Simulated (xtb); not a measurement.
## CH$_{5}$AlNO (charge −1): energy and gradient calculation

CH$_{5}$AlNO, charge −1, computed with GFN1-xTB (xtb 6.7.1).

The geometry comes from this level: GFN2-xTB.

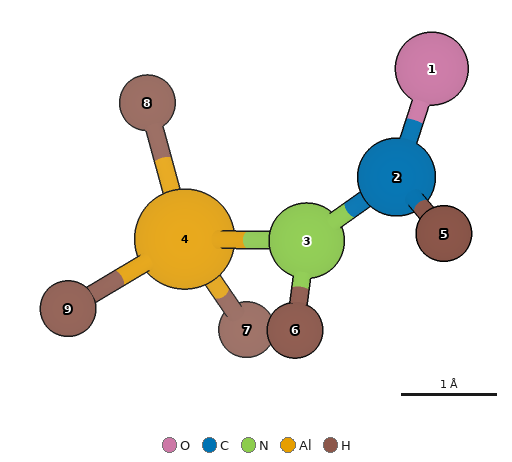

**Figure 1.** The input geometry (ball-and-stick view, seen at a tilt; atoms are numbered from 1 in the order of the input). Sticks mark near contacts. Bond lengths as drawn: Al–H 1.59 to 1.62 Å, Al–N 1.90 Å, C–H 1.13 Å, C–N 1.33 Å, C–O 1.22 Å and H–N 1.02 Å.

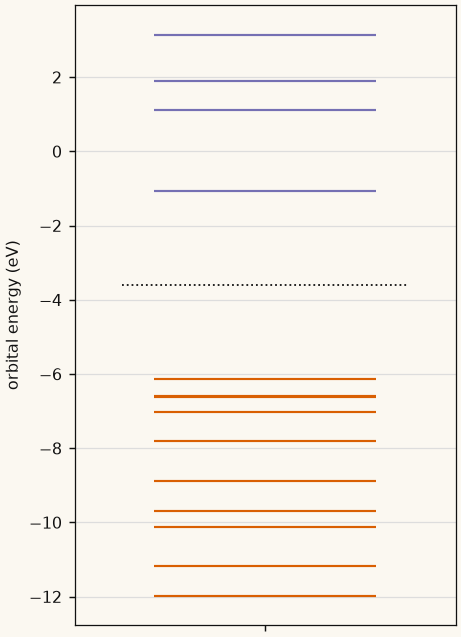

**Figure 2.** Orbital energies near the frontier; the dotted line parts filled from empty levels, and levels within 0.02 eV of each other stand side by side. Highest filled −6.14 eV, lowest empty −1.07 eV, 5.07 eV apart.

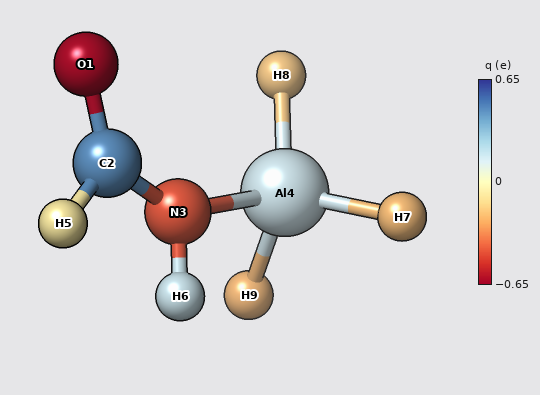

**Figure 3.** Mulliken charges, as the colour of each atom (ball-and-stick view, seen at an oblique angle; atoms are numbered from 1 in the order of the input). By element: O −0.62, C +0.45, N −0.44, Al +0.16 and H −0.23 to +0.17 e.

The input that produced these results follows, with the program's output.

### Input (coord)
```
$coord angs
     0.9179800     1.2680800    -1.8849000  O
     1.2213400     0.8710400    -0.7766100  C
     0.4758700     0.1762200     0.0721300  N
    -1.1915900    -0.6799100     0.3902000  Al
     2.2589900     1.1064600    -0.3870800  H
     0.9646300    -0.0277400     0.9414300  H
    -0.8349700    -2.2459800     0.2988500  H
    -2.3756200    -0.2522100    -0.5749600  H
    -1.4366400    -0.2159700     1.9209400  H
$end
```

### File .CHRG
```
-1
```

### File .UHF
```
0
```

Command:
```bash
xtb coord --grad --json --gfn 1 | tee xtb.out
```

### What the program printed
```
* xtb version 6.7.1
   ID    Z sym.   atoms
    1    8 O      1
    2    6 C      2
    3    7 N      3
    4   13 Al     4
    5    1 H      5-9

           -------------------------------------------------
          |                Calculation Setup                |
           -------------------------------------------------

          program call               : xtb coord --grad --json --gfn 1
          coordinate file            : coord
          omp threads                :                     1

           -------------------------------------------------
          |                 G F N 1 - x T B                 |
           -------------------------------------------------

      * Hamiltonian:
        H0-scaling (s, p, d)           1.850000    2.250000    2.000000
        zeta-weighting                 0.000000
      * Dispersion:
        s8                             2.400000
        a1                             0.630000
        a2                             5.000000
        s9                             0.000000
      * Repulsion:
        kExp                           1.500000
        rExp                           1.000000
      * Coulomb:
        alpha                          2.000000
        third order                    atomic
        anisotropic                    false
      * Halogen bond correction:
        rad-scale                      1.300000
        damping                        0.440000

          ...................................................
          :                      SETUP                      :
          :.................................................:
          :  # basis functions                  32          :
          :  # atomic orbitals                  31          :
          :  # shells                           19          :
          :  # electrons                        24          :
          :  # halogen bonds                     0          :
          :  max. iterations                   250          :
          :  Hamiltonian                  GFN1-xTB          :
          :  restarted?                      false          :
          :  GBSA solvation                  false          :
          :  PC potential                    false          :
          :  electronic temp.          300.0000000     K    :
          :  accuracy                    1.0000000          :
          :  -> integral cutoff          0.2500000E+02      :
          :  -> integral neglect         0.1000000E-07      :
          :  -> SCF convergence          0.1000000E-05 Eh   :
          :  -> wf. convergence          0.2000000E-04 e    :
          :  Broyden damping             0.4000000          :
          :  net charge                         -1          :
          :  unpaired electrons                  0          :
          ...................................................

 iter      E             dE          RMSdq      gap      omega  full diag
   1    -14.2269237 -0.142269E+02  0.689E+00    6.17       0.0  T
   2    -14.3652953 -0.138372E+00  0.403E+00    5.17       1.0  T
   3    -14.3683222 -0.302684E-02  0.172E+00    5.17       1.0  T
   4    -14.3696645 -0.134236E-02  0.185E-01    4.96       1.0  T
   5    -14.3698305 -0.165935E-03  0.393E-02    5.07       1.0  T
   6    -14.3698371 -0.662783E-05  0.861E-03    5.07       3.9  T
   7    -14.3698375 -0.388883E-06  0.196E-03    5.07      17.0  T
   8    -14.3698375 -0.195552E-07  0.471E-04    5.07      70.7  T
   9    -14.3698375 -0.115369E-08  0.636E-05    5.07     524.0  T
  10    -14.3698375 -0.206057E-10  0.177E-05    5.07    1881.5  T

   *** convergence criteria satisfied after 10 iterations ***

         #    Occupation            Energy/Eh            Energy/eV
      -------------------------------------------------------------
         1        2.0000           -0.5807393             -15.8027
       ...           ...                  ...                  ...
         6        2.0000           -0.3558481              -9.6831
         7        2.0000           -0.3265767              -8.8866
         8        2.0000           -0.2867931              -7.8040
         9        2.0000           -0.2583915              -7.0312
        10        2.0000           -0.2434819              -6.6255
        11        2.0000           -0.2426056              -6.6016
        12        2.0000           -0.2258047              -6.1445 (HOMO)
        13                         -0.0394961              -1.0747 (LUMO)
        14                          0.0411119               1.1187
        15                          0.0701740               1.9095
        16                          0.1153139               3.1379
        17                          0.1203885               3.2759
       ...                                ...                  ...
        31                          1.1887907              32.3486
      -------------------------------------------------------------
                  HL-Gap            0.1863087 Eh            5.0697 eV
             Fermi-level           -0.1326504 Eh           -3.6096 eV

 SCC (total)                   0 d,  0 h,  0 min,  0.009 sec
 SCC setup                      ...        0 min,  0.000 sec (  1.140%)
 Dispersion                     ...        0 min,  0.000 sec (  0.490%)
 classical contributions        ...        0 min,  0.000 sec (  0.101%)
 integral evaluation            ...        0 min,  0.002 sec ( 22.201%)
 iterations                     ...        0 min,  0.003 sec ( 32.021%)
 molecular gradient             ...        0 min,  0.004 sec ( 41.996%)
 printout                       ...        0 min,  0.000 sec (  1.889%)

         :::::::::::::::::::::::::::::::::::::::::::::::::::::
         ::                     SUMMARY                     ::
         :::::::::::::::::::::::::::::::::::::::::::::::::::::
         :: total energy             -14.265028742813 Eh    ::
         :: gradient norm              0.039703977038 Eh/a0 ::
         :: HOMO-LUMO gap              5.069717435246 eV    ::
         ::.................................................::
         :: SCC energy               -14.369837519960 Eh    ::
         :: -> electrostatic           0.182612225742 Eh    ::
         :: repulsion energy           0.107106657213 Eh    ::
         :: dispersion energy         -0.002297880066 Eh    ::
         :: halogen bond corr.         0.000000000000 Eh    ::
         :: add. restraining           0.000000000000 Eh    ::
         :: total charge              -1.000000000000 e     ::
         :::::::::::::::::::::::::::::::::::::::::::::::::::::

           -------------------------------------------------
          |                Property Printout                |
           -------------------------------------------------

    * Orbital Energies and Occupations

         #    Occupation            Energy/Eh            Energy/eV
      -------------------------------------------------------------
         1        2.0000           -0.5807393             -15.8027
         2        2.0000           -0.5743200             -15.6280
         3        2.0000           -0.4399537             -11.9717
         4        2.0000           -0.4107690             -11.1776
         5        2.0000           -0.3725007             -10.1363
         6        2.0000           -0.3558481              -9.6831
         7        2.0000           -0.3265767              -8.8866
         8        2.0000           -0.2867931              -7.8040
         9        2.0000           -0.2583915              -7.0312
        10        2.0000           -0.2434819              -6.6255
        11        2.0000           -0.2426056              -6.6016
        12        2.0000           -0.2258047              -6.1445 (HOMO)
        13                         -0.0394961              -1.0747 (LUMO)
        14                          0.0411119               1.1187
        15                          0.0701740               1.9095
        16                          0.1153139               3.1379
        17                          0.1203885               3.2759
        18                          0.1319212               3.5898
        19                          0.1458933               3.9700
        20                          0.1463505               3.9824
        21                          0.1539402               4.1889
        22                          0.1755320               4.7765
        23                          0.1816858               4.9439
       ...                                ...                  ...
        31                          1.1887907              32.3486
      -------------------------------------------------------------
                  HL-Gap            0.1863087 Eh            5.0697 eV
             Fermi-level           -0.1326504 Eh           -3.6096 eV

  Mulliken/CM5 charges         n(s)   n(p)   n(d)
     1     -0.62055 -0.66644   1.719  4.902  0.000
     2      0.45420  0.52073   0.965  2.580  0.000
     3     -0.44338 -0.76360   1.462  3.981  0.000
     4      0.16026 -0.02489   1.172  1.400  0.268
     5     -0.07087 -0.00192   1.071  0.000  0.000
     6      0.17041  0.36879   0.830  0.000  0.000
     7     -0.22298 -0.15120   1.223  0.000  0.000
     8     -0.19218 -0.11723   1.192  0.000  0.000
     9     -0.23490 -0.16424   1.235  0.000  0.000

Wiberg/Mayer (AO) data.
largest (>0.10) Wiberg bond orders for each atom

 ---------------------------------------------------------------------------
     #   Z sym  total        # sym  WBO       # sym  WBO       # sym  WBO
 ---------------------------------------------------------------------------
     1   8      1.876 --     2      1.557     3      0.205
     2   6      3.927 --     1      1.557     3      1.384     5      0.925
     3   7      3.255 --     2      1.384     6      0.935     4      0.684
                             1      0.205
     4  13      3.409 --     8      0.870     7      0.863     9      0.858
                             3      0.684
     5   1      1.009 --     2      0.925
     6   1      0.991 --     3      0.935
     7   1      0.952 --     4      0.863
     8   1      0.964 --     4      0.870
     9   1      0.946 --     4      0.858
 ---------------------------------------------------------------------------

Topologies differ in total number of bonds
Writing topology from bond orders to xtbtopo.mol

 dipole moment from electron density (au)
     X       Y       Z
   1.7268  -0.0134   1.5159  total (Debye):    5.840

           -------------------------------------------------
          | TOTAL ENERGY              -14.265028742813 Eh   |
          | GRADIENT NORM               0.039703977038 Eh/α |
          | HOMO-LUMO GAP               5.069717435246 eV   |
           -------------------------------------------------

------------------------------------------------------------------------
------------------------------------------------------------------------
 total:
 *  cpu-time:     0 d,  0 h,  0 min,  0.016 sec
 * ratio c/w:     1.000 speedup
 SCF:
 *  cpu-time:     0 d,  0 h,  0 min,  0.009 sec
 * ratio c/w:     1.000 speedup
```

### Standard error
```
normal termination of xtb
```

### Results in brief

```csv
quantity,value
outcome,converged
electrons treated,24
total energy,−14.265029 hartree
dispersion energy,−0.002298 hartree
basis functions,32
largest force,1.304 eV/Å
HOMO,−6.14 eV
LUMO,−1.07 eV
hardware,"1 thread of Arm Neoverse N1, 98 GiB of memory available, shared host"
peak memory,0.072 GiB
```
